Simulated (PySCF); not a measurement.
Core-level calculation, with input and output: C2H7FGe

System: C2H7FGe, SMILES FC[CH2][GeH3].
Method: delta-SCF UKS SCAN, pcX-2 on the ionised atom, pcseg-1 elsewhere, non-relativistic (PySCF 2.14.0).

It belongs to a series of runs on one base structure; here: no relativity. Figures and captions count atoms from 1; the log counts them from 0 in places.

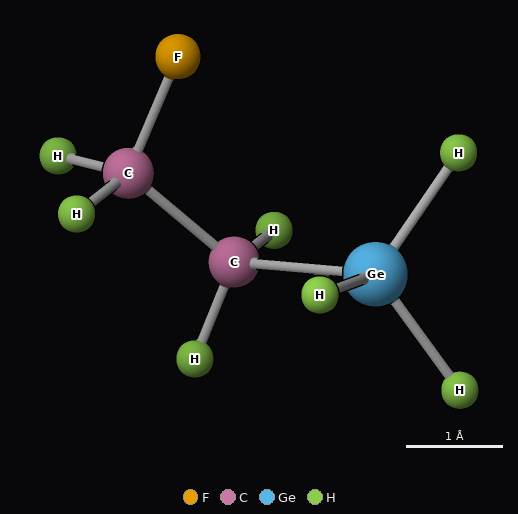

Fig. 1: The structure (ball-and-stick view, seen at a tilt). Sticks mark near contacts.

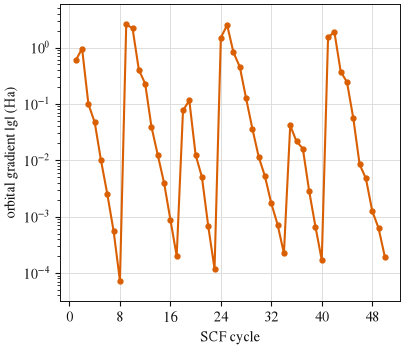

Fig. 2: Convergence of the self-consistent field: orbital gradient |g| against the SCF cycle. All cycles printed in the log are drawn one after another.

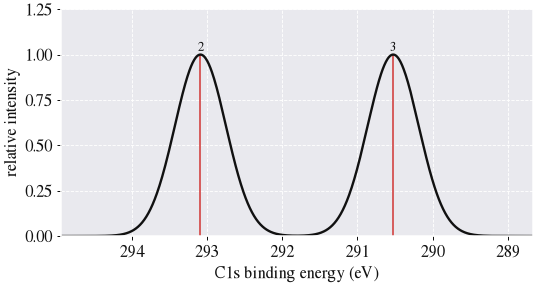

Fig. 3: C1s binding energies by ΔSCF of the atoms computed, labelled by atom number, with a Gaussian envelope of 0.8 eV full width. They run from 290.52 eV (atom 3) to 293.09 eV (atom 2).

These pictures come from the run below.

**The input**
```
{"job": {"kind": "xps", "x2c": false}, "charge": 0, "multiplicity": 1}
F     -1.215397     1.419290     0.431728
C     -1.463939     0.074570     0.597708
C     -0.388856    -0.748072    -0.071607
Ge     1.431123    -0.202202     0.441408
H     -2.461546    -0.138808     0.174967
H     -1.499961    -0.133720     1.681597
H     -0.471614    -0.680930    -1.168284
H     -0.517461    -1.809000     0.197210
H      1.501895    -0.046698     1.973303
H      2.420849    -1.301120     0.004507
H      1.831730     1.122468    -0.226032
```

The first line tells a small driver script what to run in PySCF; the rest is the geometry in Å.

Launched with:
```bash
OMP_NUM_THREADS=1 python <driver script> task.json out
```

**The program's output**
```
ground state, core basis on atom 0 (F), 135 functions
  cycle   1  E = -2256.88265944  |g| = 5.94e-01
  cycle   2  E = -2256.79589379  |g| = 9.57e-01
  cycle   3  E = -2256.94220958  |g| = 9.91e-02
  cycle   4  E = -2256.94343787  |g| = 4.71e-02
  cycle   5  E = -2256.94396352  |g| = 9.89e-03
  cycle   6  E = -2256.94398811  |g| = 2.50e-03
  cycle   7  E = -2256.94399071  |g| = 5.49e-04
  cycle   8  E = -2256.94399115  |g| = 7.25e-05
  E(ground) = -2257.07549444 Eh
hole in F 1s of atom 0
  cycle   1  E = -2230.63175107  |g| = 2.57e+00
  cycle   2  E = -2230.43805669  |g| = 2.19e+00
  cycle   3  E = -2231.45426097  |g| = 4.01e-01
  cycle   4  E = -2231.48930326  |g| = 2.29e-01
  cycle   5  E = -2231.51654009  |g| = 3.91e-02
  cycle   6  E = -2231.51721537  |g| = 1.24e-02
  cycle   7  E = -2231.51728563  |g| = 3.95e-03
  cycle   8  E = -2231.51729435  |g| = 8.80e-04
  cycle   9  E = -2231.51729613  |g| = 2.00e-04
  E(ion) = -2231.65440306 Eh   <S^2> = 0.7569   hole on atom = 1.000   binding energy = 691.743 eV
ground state, core basis on atom 1 (C), 135 functions
  cycle   1  E = -2256.90630050  |g| = 7.64e-02
  cycle   2  E = -2256.90490602  |g| = 1.15e-01
  cycle   3  E = -2256.90694958  |g| = 1.24e-02
  cycle   4  E = -2256.90697264  |g| = 5.03e-03
  cycle   5  E = -2256.90697813  |g| = 6.78e-04
  cycle   6  E = -2256.90697797  |g| = 1.18e-04
  E(ground) = -2257.03558150 Eh
hole in C 1s of atom 1
  cycle   1  E = -2245.58611659  |g| = 1.50e+00
  cycle   2  E = -2242.57519018  |g| = 2.50e+00
  cycle   3  E = -2245.83512260  |g| = 8.17e-01
  cycle   4  E = -2246.06002827  |g| = 4.56e-01
  cycle   5  E = -2246.13004229  |g| = 1.26e-01
  cycle   6  E = -2246.13487096  |g| = 3.62e-02
  cycle   7  E = -2246.13553016  |g| = 1.15e-02
  cycle   8  E = -2246.13559737  |g| = 5.15e-03
  cycle   9  E = -2246.13561375  |g| = 1.71e-03
  cycle  10  E = -2246.13561344  |g| = 7.21e-04
  cycle  11  E = -2246.13561516  |g| = 2.22e-04
  E(ion) = -2246.26485257 Eh   <S^2> = 0.7722   hole on atom = 1.000   binding energy = 293.086 eV
ground state, core basis on atom 2 (C), 135 functions
  cycle   1  E = -2256.90399196  |g| = 4.15e-02
  cycle   2  E = -2256.90396132  |g| = 2.15e-02
  cycle   3  E = -2256.90401390  |g| = 1.61e-02
  cycle   4  E = -2256.90407123  |g| = 2.85e-03
  cycle   5  E = -2256.90407063  |g| = 6.63e-04
  cycle   6  E = -2256.90407495  |g| = 1.69e-04
  E(ground) = -2257.03388886 Eh
hole in C 1s of atom 2
  cycle   1  E = -2245.65196382  |g| = 1.51e+00
  cycle   2  E = -2244.86902674  |g| = 1.90e+00
  cycle   3  E = -2246.17288212  |g| = 3.75e-01
  cycle   4  E = -2246.20928039  |g| = 2.43e-01
  cycle   5  E = -2246.22703480  |g| = 5.57e-02
  cycle   6  E = -2246.22809397  |g| = 8.46e-03
  cycle   7  E = -2246.22812734  |g| = 4.75e-03
  cycle   8  E = -2246.22813751  |g| = 1.26e-03
  cycle   9  E = -2246.22814060  |g| = 6.26e-04
  cycle  10  E = -2246.22813845  |g| = 1.94e-04
  E(ion) = -2246.35730633 Eh   <S^2> = 0.7687   hole on atom = 1.000   binding energy = 290.525 eV
```

**Results in brief**

| quantity | value |
| --- | --- |
| outcome | converged |
| hardware | 1 CPU thread, shared host |
| wall time | 16 s |
| peak memory | 0.53 GiB |

Hardware used: one thread of Arm Neoverse V1. The machine was shared with other jobs.
